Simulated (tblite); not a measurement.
C3H6 (charge +1): geometry relaxation

C3H6, charge +1, multiplicity 2, computed with GFN2-xTB geometry optimisation, gas phase (tblite 0.8.0).

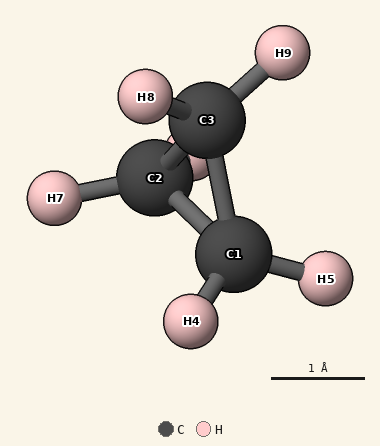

Fig. 1: The starting structure (ball-and-stick view, seen at a tilt; atoms are numbered from 1 in the order of the input). Bond lengths as drawn: C–C 1.48 to 1.51 Å and C–H 1.07 to 1.10 Å.

Input
```
{"job": {"kind": "relax", "xc": "GFN2-xTB", "basis": "xTB"}, "charge": 1, "multiplicity": 2}
C      0.868700     0.150500     0.050100
C     -0.289200    -0.785300    -0.222900
C     -0.547200     0.633200     0.130500
H      1.409100     0.069600     0.969000
H      1.460400     0.468600    -0.783300
H     -0.457600    -1.134400    -1.234700
H     -0.498200    -1.544700     0.547200
H     -0.970200     0.881800     1.116200
H     -0.920700     1.283600    -0.674200
```

The first line tells a small driver script what to run in tblite; the rest is the geometry in Å.

Machine: 1 CPU thread, shared host.

Launch command:
```bash
OMP_NUM_THREADS=1 python <driver script> task.json out
```

Log
```
step      E/eV     max force
  0    -241.89784    0.958
  1    -241.94200    1.150
  2    -241.29992    4.934
  3    -242.02499    0.687
  4    -242.03407    0.439
  5    -242.04690    0.465
  6    -242.06481    0.729
  7    -242.07344    0.396
  8    -242.07849    0.159
  9    -242.08030    0.157
 10    -242.08322    0.217
 11    -242.08524    0.178
 12    -242.08717    0.138
 13    -242.08882    0.168
 14    -242.09179    0.286
 15    -242.09569    0.361
 16    -242.10093    0.357
 17    -242.10711    0.287
 18    -242.11114    0.168
 19    -242.11377    0.229
 20    -242.11586    0.168
 21    -242.11761    0.155
 22    -242.11879    0.133
 23    -242.11935    0.068
 24    -242.11957    0.042
 25    -242.11970    0.041
 26    -242.11987    0.041
 27    -242.11998    0.032
 28    -242.12005    0.020
 29    -242.12008    0.021
 30    -242.12011    0.017
 31    -242.12013    0.013
 32    -242.12015    0.014
 33    -242.12016    0.012
 34    -242.12017    0.011
 35    -242.12017    0.009
```

Trajectory as extended XYZ (Å, eV, eV/Å), 12 of the 36 frames kept, from step=0 to step=35
```
9
Properties=species:S:1:pos:R:3:forces:R:3 step=0 energy=-241.89784
C     0.8687    0.1505    0.0501    0.3080   0.5330   0.3370
C    -0.2892   -0.7853   -0.2229   -0.9530   0.0570  -0.0850
C    -0.5472    0.6332    0.1305   -0.6330  -0.4760   0.1610
H     1.4091    0.0696    0.9690    0.3520   0.0330   0.4470
H     1.4604    0.4686   -0.7833    0.4300  -0.1190  -0.4700
H    -0.4576   -1.1344   -1.2347    0.0580  -0.1100  -0.0590
H    -0.4982   -1.5447    0.5472    0.1470   0.1080  -0.2230
H    -0.9702    0.8818    1.1162    0.2590   0.0670  -0.2730
H    -0.9207    1.2836   -0.6742    0.0330  -0.0940   0.1640
9
Properties=species:S:1:pos:R:3:forces:R:3 step=3 energy=-242.02499
C     0.8926    0.1946    0.0678   -0.3740   0.3750  -0.2070
C    -0.3620   -0.7872   -0.2288   -0.2440   0.4600   0.4480
C    -0.5879    0.6048    0.1301    0.4240  -0.2950  -0.3720
H     1.4343    0.0729    1.0002   -0.0180   0.0230  -0.0870
H     1.4879    0.4570   -0.8098   -0.0750  -0.1800   0.2280
H    -0.4533   -1.1411   -1.2401    0.0530  -0.0140  -0.3120
H    -0.4862   -1.5410    0.5329    0.0900  -0.3070   0.1520
H    -0.9542    0.8871    1.1066   -0.0080  -0.1580   0.3300
H    -0.9160    1.2759   -0.6611    0.1510   0.0960  -0.1790
9
Properties=species:S:1:pos:R:3:forces:R:3 step=6 energy=-242.06481
C     0.8595    0.2469    0.0690    0.7000  -0.0140   0.1760
C    -0.3988   -0.7889   -0.2141    0.0650  -0.5510  -0.4730
C    -0.5677    0.6167    0.1283   -0.2550   0.5330   0.1810
H     1.4321    0.0813    0.9893   -0.2550   0.1110  -0.2400
H     1.4909    0.4315   -0.8002   -0.1990  -0.0780   0.0300
H    -0.4445   -1.1383   -1.2567   -0.0160   0.1760   0.4650
H    -0.4766   -1.5703    0.5404   -0.0830   0.0920  -0.1130
H    -0.9406    0.8638    1.1234   -0.0250  -0.1190  -0.0480
H    -0.8991    1.2801   -0.6815    0.0670  -0.1490   0.0220
9
Properties=species:S:1:pos:R:3:forces:R:3 step=10 energy=-242.08322
C     0.8691    0.2555    0.0720   -0.0530  -0.0140  -0.0060
C    -0.3914   -0.7944   -0.2181    0.0930   0.1820   0.0720
C    -0.5566    0.6291    0.1348    0.0280  -0.0480   0.0600
H     1.4215    0.0890    0.9862    0.0660   0.0610   0.0980
H     1.4793    0.4227   -0.8065    0.0010  -0.0470  -0.1010
H    -0.4467   -1.1290   -1.2422   -0.0170  -0.0310  -0.1540
H    -0.4843   -1.5689    0.5332   -0.0820  -0.0320   0.0190
H    -0.9452    0.8483    1.1259   -0.0410  -0.0110   0.0040
H    -0.8903    1.2707   -0.6873    0.0040  -0.0600   0.0070
9
Properties=species:S:1:pos:R:3:forces:R:3 step=13 energy=-242.08882
C     0.8735    0.2600    0.0735    0.0360  -0.0310   0.0020
C    -0.3767   -0.7876   -0.2183   -0.0340  -0.1020  -0.0800
C    -0.5453    0.6324    0.1480   -0.0280  -0.0340   0.0230
H     1.4239    0.1035    0.9963    0.0730   0.1230  -0.0890
H     1.4706    0.4102   -0.8234   -0.0160  -0.0890   0.0860
H    -0.4492   -1.1237   -1.2451    0.0760   0.0330  -0.0400
H    -0.5013   -1.5664    0.5265   -0.0540   0.0110  -0.0100
H    -0.9558    0.8388    1.1285   -0.0350   0.0870   0.0690
H    -0.8845    1.2557   -0.6880   -0.0170   0.0020   0.0390
9
Properties=species:S:1:pos:R:3:forces:R:3 step=16 energy=-242.10093
C     0.8783    0.2557    0.0768   -0.1250  -0.0540   0.0530
C    -0.3646   -0.7875   -0.2294   -0.0940  -0.2700  -0.0590
C    -0.5405    0.6199    0.1729   -0.0420   0.0980   0.0490
H     1.4529    0.1541    0.9972   -0.0170   0.0930  -0.1900
H     1.4613    0.3718   -0.8334    0.0290  -0.0590   0.0700
H    -0.4335   -1.1132   -1.2700    0.1590   0.1180   0.2970
H    -0.5394   -1.5624    0.5150   -0.0070   0.0180  -0.1790
H    -0.9768    0.8499    1.1438    0.1070   0.0040  -0.1550
H    -0.8826    1.2347   -0.6750   -0.0090   0.0510   0.1140
9
Properties=species:S:1:pos:R:3:forces:R:3 step=19 energy=-242.11377
C     0.8670    0.2470    0.0782   -0.0030  -0.0280  -0.0420
C    -0.3703   -0.7960   -0.2310    0.0480   0.1700   0.1460
C    -0.5445    0.6130    0.1812   -0.0170  -0.0250  -0.0510
H     1.4699    0.1913    0.9771   -0.0220   0.0090   0.0820
H     1.4599    0.3423   -0.8249    0.0080  -0.0380  -0.0990
H    -0.4058   -1.1003   -1.2681    0.0550  -0.0180  -0.0070
H    -0.5591   -1.5705    0.4991   -0.0410  -0.1440  -0.0250
H    -0.9767    0.8606    1.1438    0.0280  -0.0170  -0.0040
H    -0.8851    1.2356   -0.6574   -0.0550   0.0910  -0.0010
9
Properties=species:S:1:pos:R:3:forces:R:3 step=22 energy=-242.11879
C     0.8659    0.2434    0.0755    0.1220   0.0370  -0.0380
C    -0.3698   -0.7923   -0.2210   -0.0250  -0.0460  -0.0160
C    -0.5481    0.6129    0.1815    0.0290  -0.0490  -0.0780
H     1.4718    0.2105    0.9764   -0.0580   0.0020   0.0110
H     1.4590    0.3227   -0.8336   -0.0470  -0.0210   0.0200
H    -0.3856   -1.0940   -1.2605    0.0210  -0.0110  -0.0120
H    -0.5731   -1.5887    0.4855   -0.0010   0.0170   0.0100
H    -0.9728    0.8620    1.1436   -0.0230   0.0300   0.0930
H    -0.8921    1.2465   -0.6497   -0.0180   0.0420   0.0090
9
Properties=species:S:1:pos:R:3:forces:R:3 step=25 energy=-242.11970
C     0.8694    0.2454    0.0737   -0.0290  -0.0050   0.0030
C    -0.3714   -0.7937   -0.2210    0.0040   0.0030  -0.0070
C    -0.5482    0.6109    0.1796   -0.0020   0.0030   0.0100
H     1.4684    0.2129    0.9786   -0.0250   0.0040   0.0010
H     1.4580    0.3188   -0.8359    0.0020  -0.0020  -0.0130
H    -0.3810   -1.0949   -1.2608    0.0160  -0.0150  -0.0090
H    -0.5746   -1.5908    0.4849   -0.0010   0.0250   0.0110
H    -0.9711    0.8632    1.1465    0.0270  -0.0140  -0.0270
H    -0.8944    1.2512   -0.6477    0.0070   0.0010   0.0330
9
Properties=species:S:1:pos:R:3:forces:R:3 step=29 energy=-242.12008
C     0.8684    0.2446    0.0716    0.0030  -0.0030   0.0000
C    -0.3714   -0.7940   -0.2223   -0.0020  -0.0040  -0.0070
C    -0.5485    0.6096    0.1784   -0.0080   0.0080   0.0010
H     1.4622    0.2140    0.9795    0.0080   0.0020  -0.0030
H     1.4575    0.3173   -0.8379    0.0070   0.0000   0.0000
H    -0.3758   -1.0983   -1.2617    0.0030  -0.0090   0.0050
H    -0.5753   -1.5877    0.4868   -0.0040   0.0080   0.0000
H    -0.9668    0.8619    1.1457   -0.0050  -0.0120   0.0160
H    -0.8951    1.2557   -0.6422   -0.0020   0.0100  -0.0120
9
Properties=species:S:1:pos:R:3:forces:R:3 step=32 energy=-242.12015
C     0.8681    0.2444    0.0712    0.0070   0.0060  -0.0020
C    -0.3717   -0.7937   -0.2229   -0.0040   0.0050   0.0040
C    -0.5493    0.6102    0.1782    0.0060  -0.0090  -0.0090
H     1.4621    0.2142    0.9792    0.0030   0.0000  -0.0060
H     1.4583    0.3172   -0.8380   -0.0040   0.0010   0.0080
H    -0.3748   -1.1002   -1.2617   -0.0010  -0.0020   0.0050
H    -0.5758   -1.5862    0.4876   -0.0040   0.0040  -0.0020
H    -0.9665    0.8597    1.1471   -0.0050  -0.0050  -0.0030
H    -0.8951    1.2574   -0.6427    0.0020   0.0000   0.0060
9
Properties=species:S:1:pos:R:3:forces:R:3 step=35 energy=-242.12017
C     0.8684    0.2448    0.0710   -0.0030  -0.0010   0.0000
C    -0.3720   -0.7934   -0.2231    0.0020   0.0020   0.0050
C    -0.5493    0.6098    0.1779    0.0010  -0.0010   0.0010
H     1.4629    0.2150    0.9785    0.0030  -0.0010   0.0020
H     1.4585    0.3169   -0.8378    0.0010   0.0050  -0.0050
H    -0.3741   -1.1012   -1.2612    0.0010   0.0000  -0.0050
H    -0.5773   -1.5851    0.4874   -0.0050  -0.0050   0.0060
H    -0.9670    0.8579    1.1472   -0.0020  -0.0010  -0.0060
H    -0.8949    1.2582   -0.6420    0.0020   0.0030   0.0020
```

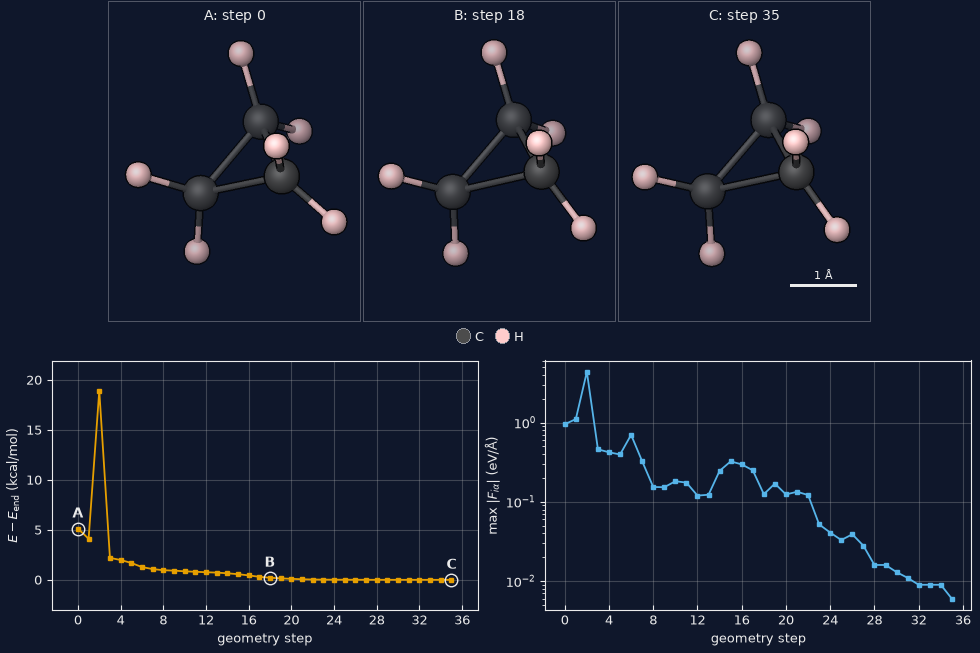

Fig. 2: Frames of the relaxation (ball-and-stick view, seen at a tilt) above the curves, on which the letters mark them (steps are counted from 0).

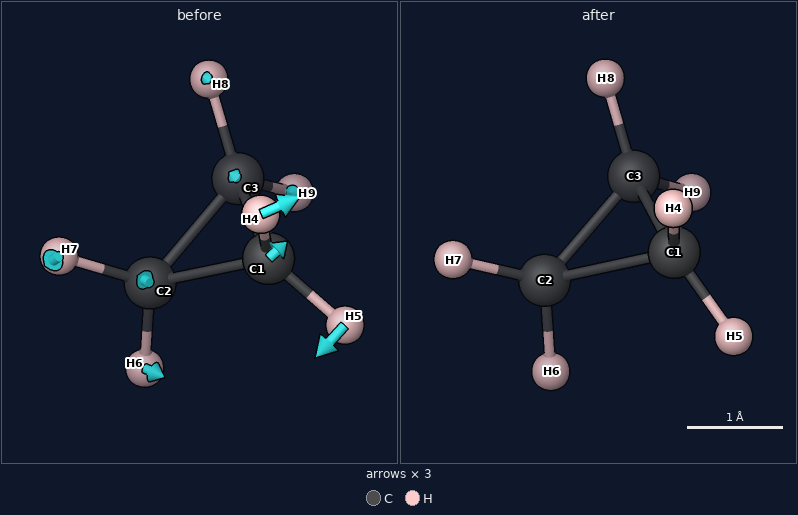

Fig. 3: Before (left) and after (right) the relaxation, at one scale (ball-and-stick view, seen at a tilt). The teal arrows give the displacements, magnified 3 times. The largest move after the best rigid fit is that of H5, 0.16 Å. Largest moves by element: H 0.16 Å, C 0.10 Å. Distances before and after: C1–C2 1.514 → 1.644 Å, C1–C3 1.498 → 1.468 Å, C2–H7 1.102 → 1.083 Å, C1–H4 1.069 → 1.085 Å. Among the angles that change: C2–C1–H5 117.8° → 107.6°, C1–C2–H6 119.1° → 110.6°, C1–C3–C2 61.0° → 68.1°. The energy falls by 5.13 kcal/mol in 35 geometry steps. Largest force component: 0.95 eV/Å at the start, 0.006 eV/Å at the end. (Atoms are counted from 1 in the order of the input.)

Summary

| quantity | value |
| --- | --- |
| outcome | converged |
| total energy | −242.1202 eV |
| peak memory | 0.34 GiB |

Timing: the GFN2-xTB geometry optimisation behind this (9 atoms in its input) took 0.14 s of wall time on one thread of Arm Neoverse N1. The machine was shared, so the time is rough.
